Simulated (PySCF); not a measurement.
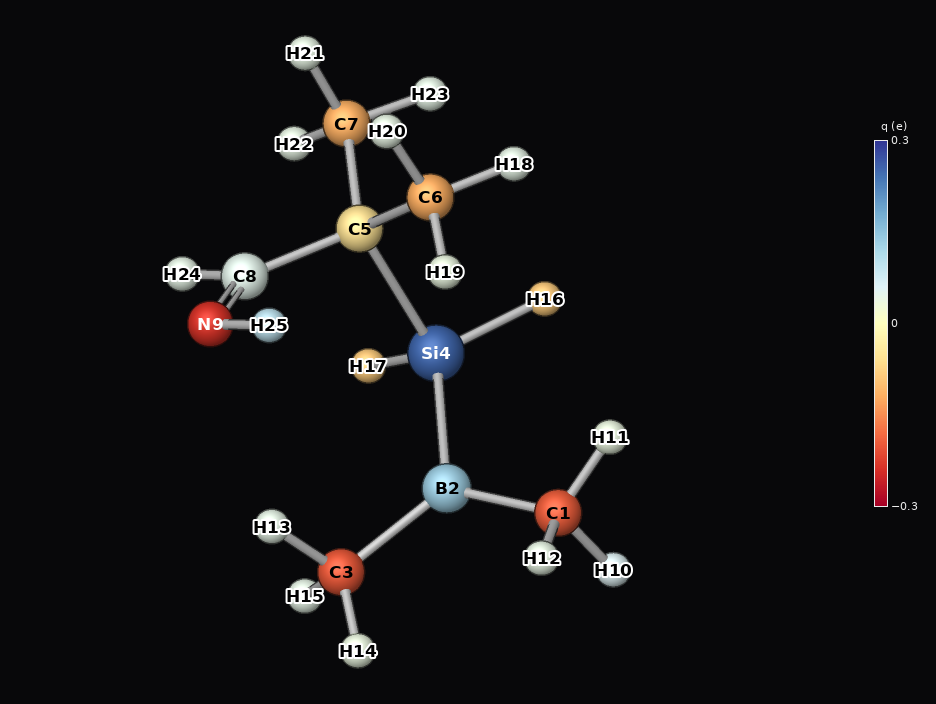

Atoms are coloured by their Hirshfeld charges. The geometry was computed by an optimisation with GFN2-xTB. No frequency run is at hand to confirm it as a minimum. Properties computed with PBE0/pcSseg-1, gas phase (PySCF 2.14.0).

Q: Which atom carries the highest charge (most positive or least negative)?

A: Si4 (0.25 e).

Q: And the lowest?

A: N9 (−0.24 e).

List the Hirshfeld charges.

```tsv
atom	value (e)
C1	−0.19
B2	0.13
C3	−0.20
Si4	0.25
C5	−0.05
C6	−0.12
C7	−0.12
C8	0.05
N9	−0.24
H10	0.06
H11	0.04
H12	0.04
H13	0.04
H14	0.04
H15	0.04
H16	−0.08
H17	−0.08
H18	0.04
H19	0.04
H20	0.04
H21	0.04
H22	0.04
H23	0.04
H24	0.04
H25	0.10
```

The geometry is semi-empirical. Around B, Si such bond lengths and angles can be off by a tenth of an ångström or more and by several degrees, and values that hang on the shape move with them.

Time and hardware: the PBE0/pcSseg-1 NMR shielding run behind this (25 atoms in its input) took 2.1 min on one thread of Arm Neoverse N1, with a peak memory of 1.1 GiB. The host was shared with other jobs.
